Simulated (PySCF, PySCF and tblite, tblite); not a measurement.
**C5H8FN: a path driven as pyramidal inversion, and NMR exchange**

How fast is pyramidal inversion in C5H8FN (`C=C(F)CN1CC1`), and when do the exchanging lines merge?

Programs: PySCF 2.14.0 with density-fitted response routines of our own, and tblite 0.8.0. All values are computed, except where a source is named. Atoms count from 0 throughout.

## Step 1: The molecule as given

15 atoms, charge 0, multiplicity 1; geometry from: force field or distance geometry start.

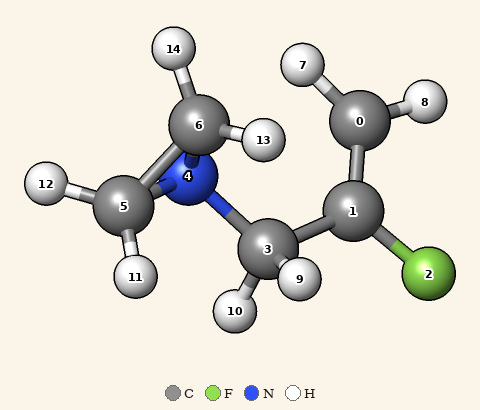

The starting geometry (carbon grey, fluorine green, nitrogen blue, hydrogen white), atoms numbered.

## Step 2: GFN2-xTB relaxation, start minimum

Job settings and geometry (Å):

```
{"job": {"xc": "GFN2-xTB", "basis": "xTB", "kind": "relax"}, "charge": 0, "multiplicity": 1}
C     -2.228600    -0.521400     0.533800
C     -1.592300    -0.436300    -0.643800
F     -2.345600    -0.406000    -1.747300
C     -0.092400    -0.375000    -0.845000
N      0.706300    -0.345700     0.406000
C      2.081700     0.080700     0.175600
C      1.082300     1.007400     0.814500
H     -1.702000    -0.552600     1.484600
H     -3.315300    -0.555800     0.556200
H      0.114500     0.469400    -1.491800
H      0.193000    -1.282900    -1.398000
H      2.409700     0.287000    -0.831400
H      2.824200    -0.381100     0.826400
H      0.717800     1.849500     0.248000
H      1.142300     1.170800     1.890200
```

Run with:

```bash
OMP_NUM_THREADS=1 python ens_run.py task.json out
```

One launch serves the whole session.

The program printed:

```text
step      E/eV     max force
  0    -608.84691    2.425
  1    -608.93156    1.497
  2    -608.95715    0.650
  3    -608.96986    0.454
  4    -608.98201    0.251
  5    -608.98834    0.227
  6    -608.99554    0.160
  7    -608.99802    0.144
  8    -608.99972    0.110
  9    -609.00109    0.091
 10    -609.00230    0.091
 11    -609.00314    0.068
 12    -609.00399    0.083
 13    -609.00519    0.107
 14    -609.00679    0.107
 15    -609.00819    0.092
 16    -609.00902    0.062
 17    -609.00955    0.056
 18    -609.01003    0.057
 19    -609.01050    0.055
 20    -609.01094    0.051
 21    -609.01135    0.059
 22    -609.01181    0.073
 23    -609.01235    0.066
 24    -609.01287    0.066
 25    -609.01328    0.062
 26    -609.01363    0.047
 27    -609.01398    0.050
 28    -609.01435    0.048
 29    -609.01468    0.046
 30    -609.01495    0.045
 31    -609.01519    0.046
 32    -609.01542    0.043
 33    -609.01561    0.036
 34    -609.01578    0.040
 35    -609.01596    0.033
 36    -609.01614    0.035
 37    -609.01629    0.029
 38    -609.01637    0.019
 39    -609.01642    0.015
 40    -609.01646    0.014
 41    -609.01649    0.015
 42    -609.01652    0.014
 43    -609.01655    0.014
 44    -609.01659    0.019
 45    -609.01663    0.020
 46    -609.01668    0.019
 47    -609.01674    0.022
 48    -609.01679    0.027
 49    -609.01685    0.027
 50    -609.01692    0.025
 51    -609.01702    0.026
 52    -609.01713    0.027
 53    -609.01724    0.026
 54    -609.01733    0.024
 55    -609.01741    0.022
 56    -609.01750    0.026
 57    -609.01760    0.027
 58    -609.01771    0.040
 59    -609.01783    0.044
 60    -609.01795    0.034
 61    -609.01807    0.025
 62    -609.01815    0.020
 63    -609.01820    0.019
 64    -609.01823    0.015
 65    -609.01827    0.018
 66    -609.01831    0.016
 67    -609.01833    0.009
 68    -609.01834    0.011
 69    -609.01834    0.008
 70    -609.01835    0.007
 71    -609.01835    0.004
 72    -609.01836    0.004
 73    -609.01836    0.004
 74    -609.01836    0.006
 75    -609.01837    0.006
 76    -609.01837    0.003
 77    -609.01837    0.003
```

Relaxing gained 0.171 eV and moved the atoms by 0.13 Å on average (rms).

## Step 3: Relaxed scan, inversion

Job settings and geometry (Å):

```
{"job": {"xc": "GFN2-xTB", "basis": "xTB", "coordinate": [["t", [6, 3, 5, 4], 0.3333333333333333], ["t", [3, 5, 6, 4], 0.3333333333333333], ["t", [5, 6, 3, 4], 0.3333333333333333]], "kind": "drive"}, "charge": 0, "multiplicity": 1}
C     -2.143627    -0.452472     0.568979
C     -1.549237    -0.418436    -0.605621
F     -2.289526    -0.344296    -1.741034
C     -0.080868    -0.444537    -0.902841
N      0.698632    -0.360304     0.305972
C      2.049324     0.127251     0.198465
C      0.994433     0.951342     0.825154
H     -1.555335    -0.518904     1.462782
H     -3.214546    -0.424241     0.655332
H      0.138874     0.372241    -1.615942
H      0.162391    -1.390985    -1.402203
H      2.421186     0.427143    -0.776197
H      2.773426    -0.379685     0.820253
H      0.633489     1.819843     0.283924
H      0.956970     1.044029     1.901063
```

The program printed:

```text
point  coordinate     E/eV
  0     40.300     -608.86328
  1     27.100     -608.56954
  2     13.400     -608.39609
  3     -0.200     -608.37946
  4    -13.400     -608.43993
  5    -26.600     -608.59283
  6    -39.000     -608.79472
  7    -48.000     -608.84582
```

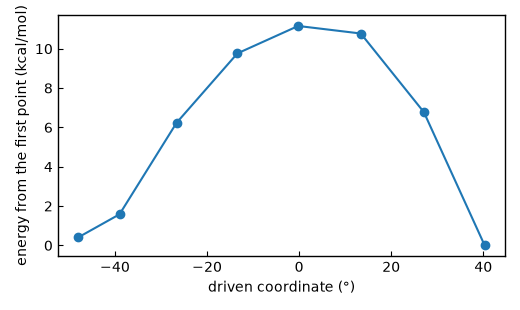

Energy along the scan.

## Step 4: Nudged elastic band, leg 1

The job, as its differences from that of step 3:

```diff
@@ -1,2 +1,2 @@
-{"job": {"xc": "GFN2-xTB", "basis": "xTB", "coordinate": [["t", [6, 3, 5, 4], 0.3333333333333333], ["t", [3, 5, 6, 4], 0.3333333333333333], ["t", [5, 6, 3, 4], 0.3333333333333333]], "kind": "drive"}, "charge": 0, "multiplicity": 1}
+{"job": {"xc": "GFN2-xTB", "basis": "xTB", "kind": "neb"}, "charge": 0, "multiplicity": 1}
 C     -2.143627    -0.452472     0.568979
```

The program printed:

```text
image   E - E0 / eV
  0       0.0000
  1       0.0975
  2       0.6581
  3       0.1881
  4       0.1538
  5       0.0894
  6       0.0319
```

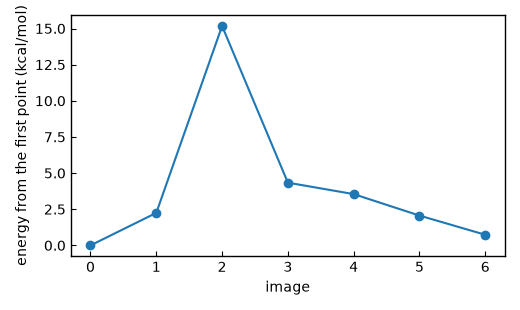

Energy along the band.

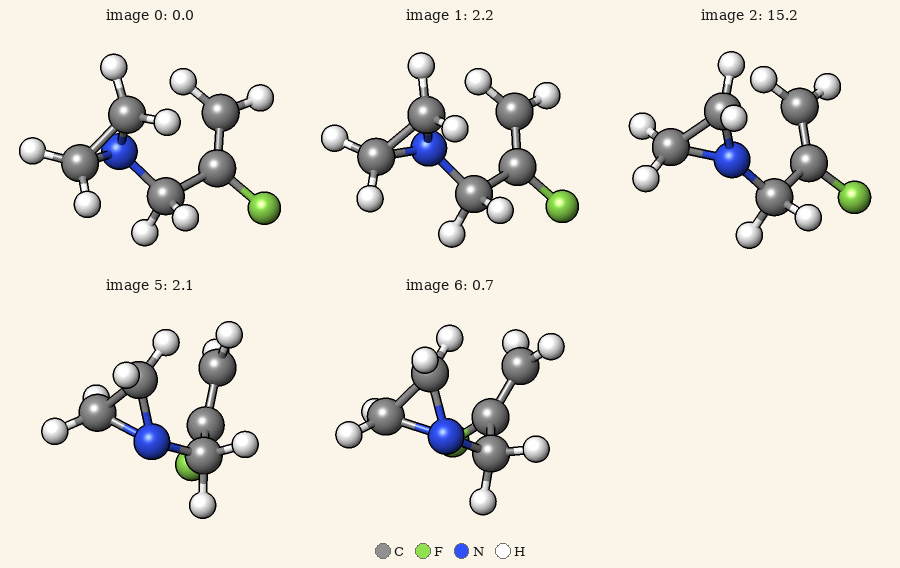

Images along the band, with energies in kcal/mol.

## Step 5: Saddle search, leg 1

Job settings and geometry (Å):

```
{"job": {"xc": "GFN2-xTB", "basis": "xTB", "kind": "saddle"}, "charge": 0, "multiplicity": 1}
C     -1.894678    -0.625794     0.671886
C     -1.581197    -0.524027    -0.604056
F     -2.526893    -0.732151    -1.553486
C     -0.238857    -0.171068    -1.199408
N      0.702950     0.205252    -0.226006
C      1.907320    -0.074554     0.428956
C      1.107829     1.165092     0.710521
H     -1.151072    -0.463828     1.427021
H     -2.890421    -0.874491     0.988828
H     -0.399733     0.624365    -1.950389
H      0.147907    -1.045931    -1.736659
H      2.840572     0.029414    -0.124166
H      1.925889    -0.878004     1.164362
H      1.488524     2.120958     0.352874
H      0.561859     1.244766     1.649723
```

The program printed:

```text
step      E/eV     max force
  0    -608.36031   0.0396
  1    -608.37008   0.0648
  2    -608.37324   0.1258
  3    -608.37270   0.0214
  4    -608.37494   0.0414
  5    -608.37650   0.0470
  6    -608.37789   0.0262
  7    -608.37841   0.0519
  8    -608.37832   0.0046
  9    -608.37864   0.0173
 10    -608.37845   0.0024
lowest wavenumbers (cm-1): -327.9 41.8 59.3 169.6 301.7 371.5
```

Point group Cs; 1 imaginary mode, 328i cm⁻¹, carried by N4. It was not shown to link both ends.

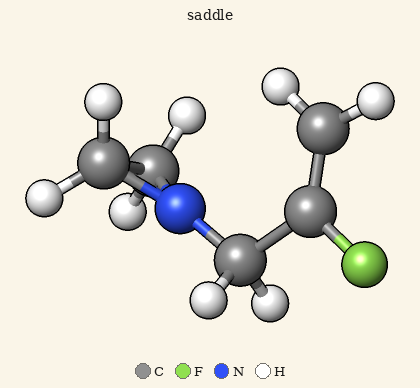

The saddle point.

## Step 6: Saddle search, leg 1

Job settings and geometry (Å):

```
{"job": {"xc": "GFN2-xTB", "basis": "xTB", "kind": "saddle"}, "charge": 0, "multiplicity": 1}
C     -1.868606    -0.797215     0.672071
C     -1.563907    -0.607876    -0.594793
F     -2.478625    -0.880429    -1.559303
C     -0.264310    -0.103614    -1.183617
N      0.699465     0.280444    -0.236095
C      1.810887    -0.070273     0.541036
C      1.196972     1.299486     0.586157
H     -1.149594    -0.581943     1.437437
H     -2.832169    -1.167616     0.969391
H     -0.503209     0.747119    -1.840196
H      0.146499    -0.901026    -1.819423
H      2.773270    -0.198011     0.046757
H      1.675520    -0.736542     1.392850
H      1.731098     2.126821     0.119680
H      0.626709     1.590673     1.468050
```

The program printed:

```text
step      E/eV     max force
  0    -608.37946   0.1337
  1    -608.37858   0.0811
  2    -608.37872   0.0318
  3    -608.37879   0.0024
lowest wavenumbers (cm-1): -327.7 41.3 59.3 169.5 301.8 371.4
```

Point group Cs; 1 imaginary mode, 328i cm⁻¹, carried by N4. It was not shown to link both ends.

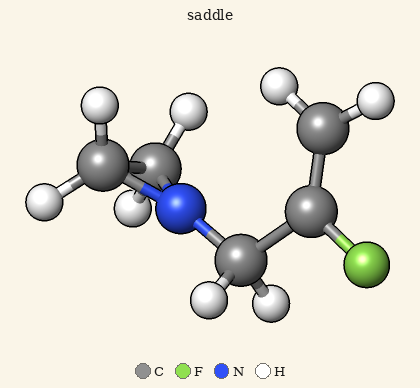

The saddle point.

## Step 7: Shieldings, start: PBE0/pcSseg-1 in acetone

Job settings and geometry (Å):

```
{"job": {"kind": "nmr", "xc": "PBE0", "basis": "pcSseg-1", "solvent": "acetone", "pop": false}, "charge": 0, "multiplicity": 1}
C     -2.143627    -0.452472     0.568979
C     -1.549237    -0.418436    -0.605621
F     -2.289526    -0.344296    -1.741034
C     -0.080868    -0.444537    -0.902841
N      0.698632    -0.360304     0.305972
C      2.049324     0.127251     0.198465
C      0.994433     0.951342     0.825154
H     -1.555335    -0.518904     1.462782
H     -3.214546    -0.424241     0.655332
H      0.138874     0.372241    -1.615942
H      0.162391    -1.390985    -1.402203
H      2.421186     0.427143    -0.776197
H      2.773426    -0.379685     0.820253
H      0.633489     1.819843     0.283924
H      0.956970     1.044029     1.901063
```

The program printed:

```text
coarse grid: 12544 points
cycle   1  E = -349.3401231432  dE =  1.022e+00  |g| = 5.101e-01  |ddm| = 3.417e+00
cycle   2  E = -349.3124623273  dE =  2.766e-02  |g| = 6.510e-01  |ddm| = 7.662e-01
cycle   3  E = -349.3910060586  dE = -7.854e-02  |g| = 7.717e-02  |ddm| = 4.337e-01
cycle   4  E = -349.3923009741  dE = -1.295e-03  |g| = 2.548e-02  |ddm| = 7.619e-02
cycle   5  E = -349.3924511968  dE = -1.502e-04  |g| = 6.374e-03  |ddm| = 2.318e-02
cycle   6  E = -349.3924571335  dE = -5.937e-06  |g| = 3.081e-03  |ddm| = 6.820e-03
final grid: 121616 points
cycle   7  E = -349.4407625421  dE = -4.359e-05  |g| = 7.638e-03  |ddm| = 3.056e-02
cycle   8  E = -349.4407555154  dE =  7.027e-06  |g| = 9.533e-03  |ddm| = 1.481e-02
cycle   9  E = -349.4407771172  dE = -2.160e-05  |g| = 1.270e-03  |ddm| = 8.135e-03
cycle  10  E = -349.4407774420  dE = -3.247e-07  |g| = 2.095e-04  |ddm| = 9.008e-04
cycle  11  E = -349.4407774509  dE = -8.929e-09  |g| = 6.701e-05  |ddm| = 1.873e-04
cycle  12  E = -349.4407774518  dE = -9.223e-10  |g| = 2.019e-05  |ddm| = 6.369e-05
converged SCF energy = -349.4407774518

GIAO shielding tensors (ppm)
atom      isotropic    diamagn.    paramagn.     s11        s22        s33       span
  0 C       92.541     258.598    -166.057     -7.592    114.826    170.388    177.980
  1 C        8.864     254.895    -246.030    -98.453     60.546     64.500    162.953
  2 F      278.316     474.967    -196.651    177.616    299.043    358.290    180.674
  3 C      125.626     249.045    -123.420     95.072    118.867    162.938     67.865
  4 N      245.253     322.313     -77.060    158.521    272.442    304.797    146.276
  5 C      160.089     254.658     -94.568    111.351    171.420    197.498     86.147
  6 C      159.676     252.851     -93.175    106.905    172.213    199.911     93.006
  7 H       26.572      33.578      -7.007     23.647     24.845     31.223      7.577
  8 H       26.558      28.618      -2.061     23.793     25.031     30.849      7.056
  9 H       29.628      31.306      -1.678     25.101     28.992     34.791      9.691
 10 H       27.532      29.323      -1.791     22.734     26.585     33.276     10.542
 11 H       30.230      30.953      -0.723     24.679     28.234     37.778     13.099
 12 H       29.925      30.267      -0.342     23.492     26.238     40.047     16.555
 13 H       30.571      31.755      -1.184     26.087     28.010     37.616     11.530
 14 H       29.990      31.072      -1.082     24.257     25.923     39.791     15.534
```

Run time: 13 s. Hardware: 1 thread of Arm Neoverse V2, shared host; peak memory 0.84 GiB.

Key values: HOMO -7.03 eV, LUMO 0.55 eV; dipole 2.44 D.

## Step 8: Shieldings, saddle of leg 1: PBE0/pcSseg-1 in acetone

Job settings and geometry (Å):

```
{"job": {"kind": "nmr", "xc": "PBE0", "basis": "pcSseg-1", "solvent": "acetone", "pop": false}, "charge": 0, "multiplicity": 1}
C     -1.890876    -0.772948     0.666838
C     -1.580677    -0.574349    -0.597572
F     -2.492793    -0.831874    -1.568991
C     -0.278684    -0.064828    -1.176745
N      0.690336     0.271962    -0.216683
C      1.823441    -0.117137     0.508448
C      1.228632     1.256838     0.621259
H     -1.171342    -0.571032     1.436066
H     -2.858311    -1.137895     0.960340
H     -0.512978     0.810390    -1.802320
H      0.120236    -0.841205    -1.845313
H      2.767738    -0.234706    -0.022270
H      1.704496    -0.813302     1.337881
H      1.759216     2.094107     0.169113
H      0.691568     1.525978     1.529949
```

The program printed:

```text
coarse grid: 12544 points
cycle   1  E = -349.3148800684  dE =  1.097e+00  |g| = 5.082e-01  |ddm| = 3.445e+00
cycle   2  E = -349.2812007801  dE =  3.368e-02  |g| = 6.713e-01  |ddm| = 8.141e-01
cycle   3  E = -349.3656706083  dE = -8.447e-02  |g| = 6.862e-02  |ddm| = 4.782e-01
cycle   4  E = -349.3667017392  dE = -1.031e-03  |g| = 2.532e-02  |ddm| = 7.450e-02
cycle   5  E = -349.3668483911  dE = -1.467e-04  |g| = 6.334e-03  |ddm| = 2.287e-02
cycle   6  E = -349.3668545947  dE = -6.204e-06  |g| = 2.735e-03  |ddm| = 6.481e-03
final grid: 121616 points
cycle   7  E = -349.4134953371  dE = -3.584e-05  |g| = 7.690e-03  |ddm| = 2.782e-02
cycle   8  E = -349.4134875117  dE =  7.825e-06  |g| = 9.816e-03  |ddm| = 1.713e-02
cycle   9  E = -349.4135100474  dE = -2.254e-05  |g| = 1.247e-03  |ddm| = 9.494e-03
cycle  10  E = -349.4135103594  dE = -3.120e-07  |g| = 1.550e-04  |ddm| = 8.648e-04
cycle  11  E = -349.4135103638  dE = -4.436e-09  |g| = 7.195e-05  |ddm| = 2.098e-04
cycle  12  E = -349.4135103650  dE = -1.139e-09  |g| = 1.770e-05  |ddm| = 7.057e-05
cycle  13  E = -349.4135103650  dE = -6.207e-11  |g| = 6.724e-06  |ddm| = 2.216e-05
converged SCF energy = -349.4135103650

GIAO shielding tensors (ppm)
atom      isotropic    diamagn.    paramagn.     s11        s22        s33       span
  0 C       94.287     258.508    -164.221     -5.967    118.110    170.718    176.684
  1 C        6.608     257.431    -250.823   -105.674     62.523     62.975    168.649
  2 F      283.110     474.737    -191.627    182.476    297.821    369.034    186.558
  3 C      137.189     243.892    -106.703    109.670    137.917    163.980     54.310
  4 N      255.824     331.036     -75.212    159.411    242.383    365.678    206.267
  5 C      164.240     251.066     -86.826    122.257    163.204    207.259     85.001
  6 C      164.536     251.013     -86.478    122.876    163.308    207.423     84.547
  7 H       27.389      34.260      -6.871     25.024     25.636     31.507      6.484
  8 H       26.728      28.779      -2.051     24.103     25.115     30.967      6.864
  9 H       27.330      28.608      -1.278     21.770     27.340     32.880     11.109
 10 H       27.263      28.559      -1.296     21.860     27.272     32.656     10.796
 11 H       29.498      29.398       0.100     23.111     26.493     38.890     15.779
 12 H       29.385      31.075      -1.690     22.606     27.429     38.121     15.515
 13 H       29.532      29.433       0.099     23.181     26.491     38.924     15.743
 14 H       29.396      31.142      -1.746     22.645     27.489     38.053     15.408
```

Wall time 13 s (1 thread of Arm Neoverse V2, shared host); peak memory 0.85 GiB.

This run: HOMO -5.97 eV, LUMO 0.64 eV; dipole 2.11 D.

## Step 9: Shieldings, end: PBE0/pcSseg-1 in acetone

Job settings and geometry (Å):

```
{"job": {"kind": "nmr", "xc": "PBE0", "basis": "pcSseg-1", "solvent": "acetone", "pop": false}, "charge": 0, "multiplicity": 1}
C     -2.030570    -0.122748     0.667909
C     -1.214011    -0.554223    -0.275709
F     -1.068353    -1.890871    -0.460761
C     -0.349069     0.273134    -1.183942
N      0.979397     0.593161    -0.694082
C      1.723017    -0.358201     0.090357
C      1.204531     0.888349     0.695780
H     -2.173731     0.928812     0.830826
H     -2.585683    -0.806639     1.285551
H     -0.849484     1.224091    -1.387218
H     -0.214031    -0.264776    -2.127760
H      2.772160    -0.434098    -0.160655
H      1.262442    -1.298164     0.370857
H      1.878892     1.713002     0.881121
H      0.379981     0.811181     1.396588
```

The program printed:

```text
coarse grid: 12544 points
cycle   1  E = -349.3386589509  dE =  1.010e+00  |g| = 5.046e-01  |ddm| = 3.398e+00
cycle   2  E = -349.3126258217  dE =  2.603e-02  |g| = 6.457e-01  |ddm| = 7.463e-01
cycle   3  E = -349.3874895201  dE = -7.486e-02  |g| = 7.699e-02  |ddm| = 4.257e-01
cycle   4  E = -349.3887632805  dE = -1.274e-03  |g| = 2.632e-02  |ddm| = 7.660e-02
cycle   5  E = -349.3889230934  dE = -1.598e-04  |g| = 6.735e-03  |ddm| = 2.360e-02
cycle   6  E = -349.3889296836  dE = -6.590e-06  |g| = 3.364e-03  |ddm| = 7.413e-03
cycle   7  E = -349.3889321354  dE = -2.452e-06  |g| = 3.287e-04  |ddm| = 2.369e-03
final grid: 121616 points
cycle   8  E = -349.4368658264  dE = -4.758e-05  |g| = 8.399e-03  |ddm| = 3.001e-02
cycle   9  E = -349.4368611431  dE =  4.683e-06  |g| = 1.009e-02  |ddm| = 1.396e-02
cycle  10  E = -349.4368827150  dE = -2.157e-05  |g| = 1.376e-03  |ddm| = 7.536e-03
cycle  11  E = -349.4368830011  dE = -2.862e-07  |g| = 1.984e-04  |ddm| = 9.693e-04
cycle  12  E = -349.4368830072  dE = -6.082e-09  |g| = 5.539e-05  |ddm| = 1.634e-04
cycle  13  E = -349.4368830078  dE = -6.497e-10  |g| = 1.793e-05  |ddm| = 6.049e-05
converged SCF energy = -349.4368830078

GIAO shielding tensors (ppm)
atom      isotropic    diamagn.    paramagn.     s11        s22        s33       span
  0 C       82.511     258.684    -176.172    -22.806    109.842    160.497    183.302
  1 C       15.777     254.709    -238.932    -89.104     63.549     72.886    161.990
  2 F      262.519     477.606    -215.087    166.935    288.964    331.657    164.722
  3 C      130.673     245.138    -114.465    108.281    132.913    150.825     42.544
  4 N      248.661     322.062     -73.401    160.337    279.893    305.753    145.416
  5 C      164.196     254.347     -90.151    121.485    170.931    200.171     78.687
  6 C      166.100     253.792     -87.692    125.987    170.342    201.972     75.985
  7 H       26.951      31.978      -5.027     23.702     25.447     31.704      8.003
  8 H       26.392      29.831      -3.438     23.104     25.152     30.921      7.817
  9 H       27.791      29.875      -2.084     22.838     26.590     33.945     11.107
 10 H       27.658      28.653      -0.995     23.060     26.491     33.422     10.363
 11 H       30.169      29.906       0.264     23.598     26.051     40.859     17.262
 12 H       30.425      32.332      -1.907     24.234     30.041     37.000     12.766
 13 H       30.242      30.095       0.147     23.610     26.123     40.994     17.383
 14 H       30.073      32.774      -2.700     24.045     29.480     36.695     12.650
```

It took 14 s on 1 thread of Arm Neoverse V2, shared host; peak memory 0.88 GiB.

This run: HOMO -6.90 eV, LUMO 0.15 eV; dipole 1.71 D.

(Continued in part 2 of 2.)
